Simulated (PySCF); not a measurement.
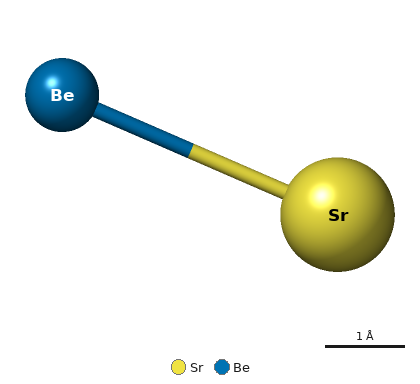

A diatomic species, drawn at its r2SCAN0/3-21G bond length. Charge 0, singlet. Program: PySCF 2.14.0; non-relativistic.

Give the equilibrium distance, the harmonic wavenumber and the dissociation energy to ground-configuration atoms with BHandHLYP/3-21G; HSE06/3-21G; MN15/3-21G; PBE/3-21G; PBE0/3-21G; r2SCAN/3-21G; r2SCAN0/3-21G.

The species is BeSr.

```tsv
level	r_e (Å)	ω_e (cm⁻¹)	D_e (eV)
BHandHLYP/3-21G	4.126	71	0.04
HSE06/3-21G	3.763	130	0.20
MN15/3-21G	4.041	89	0.17
PBE/3-21G	3.677	146	0.25
PBE0/3-21G	3.775	128	0.18
r2SCAN/3-21G	3.726	142	0.24
r2SCAN0/3-21G	3.815	124	0.18
```
